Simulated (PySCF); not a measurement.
## NMR shielding calculation, with input and output: C5H11F

System: C5H11F.
Method: GIAO WP04/pcSseg-1 NMR shielding, non-relativistic, IEF-PCM chloroform (PySCF 2.14.0).

The geometry comes from this level: PBE0-D3(BJ)/def2-SVP. Figures and captions count atoms from 1; the log counts them from 0 in places.

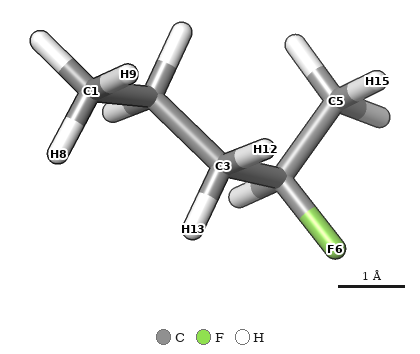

**Figure 1.** The structure as given in the input (stick view, seen at a tilt; atoms are numbered from 1 in the order of the input).

## Summary

| quantity | value |
| --- | --- |
| outcome | converged |
| total energy | −303.956583 hartree |
| HOMO | −10.10 eV |
| LUMO | 0.14 eV |
| dipole moment | 2.44 D |
| isotropic shielding, C | 77.3 to 154.9 ppm |
| isotropic shielding, F | 373.4 ppm |
| isotropic shielding, H | 27.2 to 30.6 ppm |
| hardware | 1 CPU thread, shared host |
| wall time | 21 s |
| peak memory | 0.99 GiB |

## The input
```
{"job": {"xc": "WP04", "basis": "pcSseg-1", "solvent": "chloroform", "kind": "nmr", "pop": false}, "charge": 0, "multiplicity": 1}
C      2.419894     0.261329    -0.151673
C      1.023114    -0.123968     0.309372
C     -0.005247    -0.071860    -0.811779
C     -1.392023    -0.547099    -0.421818
C     -2.091246     0.312036     0.606251
F     -2.170759    -0.573366    -1.568264
H      3.145018     0.220311     0.675089
H      2.778959    -0.413693    -0.945039
H      2.436496     1.284871    -0.559451
H      0.714338     0.543475     1.131957
H      1.043375    -1.141754     0.739125
H     -0.088575     0.956491    -1.206102
H      0.331384    -0.699385    -1.654376
H     -1.329637    -1.589282    -0.054276
H     -2.148100     1.355584     0.259639
H     -1.559392     0.292209     1.568491
H     -3.114596    -0.053868     0.772641
```

The first line tells a small driver script what to run in PySCF; the rest is the geometry in Å.

Run as:
```bash
OMP_NUM_THREADS=1 python <driver script> task.json out
```

## The program's output
```
coarse grid: 13336 points
cycle   1  E = -303.7332496740  dE =  2.429e-01  |g| = 9.093e-01  |ddm| = 3.441e+00
cycle   2  E = -303.6163307677  dE =  1.169e-01  |g| = 1.237e+00  |ddm| = 1.485e+00
cycle   3  E = -303.8884167855  dE = -2.721e-01  |g| = 1.226e-01  |ddm| = 9.206e-01
cycle   4  E = -303.8909967225  dE = -2.580e-03  |g| = 4.059e-02  |ddm| = 1.010e-01
cycle   5  E = -303.8913554795  dE = -3.588e-04  |g| = 5.788e-03  |ddm| = 3.242e-02
cycle   6  E = -303.8913614747  dE = -5.995e-06  |g| = 2.822e-03  |ddm| = 6.407e-03
final grid: 126736 points
cycle   7  E = -303.9565541291  dE = -6.534e-05  |g| = 1.117e-02  |ddm| = 3.082e-02
cycle   8  E = -303.9565274875  dE =  2.664e-05  |g| = 1.602e-02  |ddm| = 1.967e-02
cycle   9  E = -303.9565830514  dE = -5.556e-05  |g| = 1.319e-03  |ddm| = 1.146e-02
cycle  10  E = -303.9565833176  dE = -2.661e-07  |g| = 3.188e-04  |ddm| = 1.002e-03
cycle  11  E = -303.9565833342  dE = -1.661e-08  |g| = 6.432e-05  |ddm| = 2.151e-04
cycle  12  E = -303.9565833350  dE = -8.357e-10  |g| = 2.661e-05  |ddm| = 6.671e-05
```

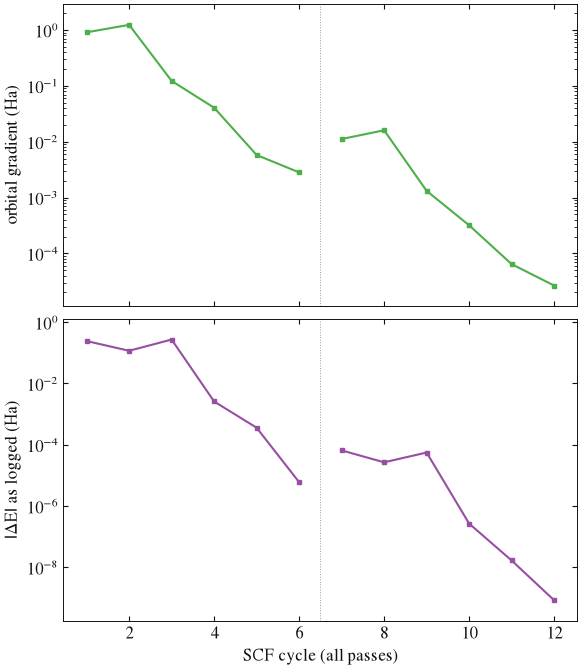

**Figure 2.** Convergence of the self-consistent field: orbital gradient and size of the energy change against the SCF cycle. The dotted line marks the change from a coarse to the final integration grid. The first 6 cycles use a coarse grid, the final grid takes over at cycle 7, and the field converges after 12 cycles in all.

```
converged SCF energy = -303.9565833350

GIAO shielding tensors (ppm)
atom      isotropic    diamagn.    paramagn.     s11        s22        s33       span
  0 C      154.889     245.887     -90.998    144.266    148.145    172.254     27.988
  1 C      148.847     251.049    -102.201    139.776    149.376    157.391     17.615
  2 C      131.579     251.942    -120.362    109.716    130.608    154.415     44.699
  3 C       77.280     247.476    -170.195     37.054     59.153    135.633     98.579
  4 C      150.363     249.837     -99.473    138.775    141.973    170.342     31.567
  5 F      373.378     476.541    -103.164    340.668    374.122    405.342     64.674
  6 H       30.400      27.788       2.612     26.321     27.811     37.069     10.748
  7 H       30.635      29.091       1.545     26.791     28.873     36.241      9.450
  8 H       30.616      29.736       0.880     26.771     29.034     36.042      9.270
  9 H       30.526      34.247      -3.721     25.335     31.433     34.809      9.473
 10 H       30.548      33.128      -2.581     25.992     30.485     35.166      9.173
 11 H       30.229      33.756      -3.527     27.050     30.534     33.104      6.055
 12 H       29.917      32.693      -2.776     25.840     30.430     33.481      7.641
 13 H       27.165      31.687      -4.523     24.996     27.562     28.937      3.941
 14 H       30.405      30.792      -0.387     27.326     28.945     34.943      7.618
 15 H       30.317      31.976      -1.658     25.897     30.113     34.943      9.046
 16 H       30.012      27.528       2.485     26.520     27.667     35.850      9.330
```

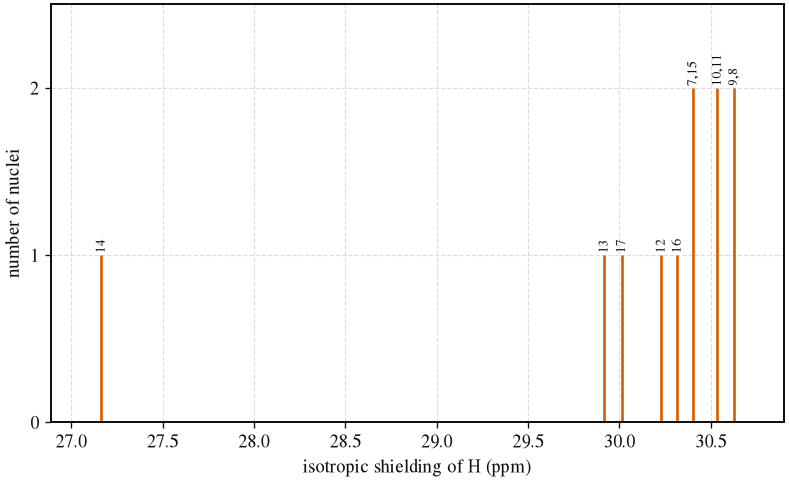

**Figure 3.** Isotropic shieldings of the hydrogen nuclei in this fixed geometry, labelled by atom number; shielding grows to the right, so chemical shift grows to the left. The least shielded is H14 (27.2 ppm), the most shielded H8 (30.6 ppm).

Hardware used: one thread of Arm Neoverse V1. The machine was shared with other jobs.
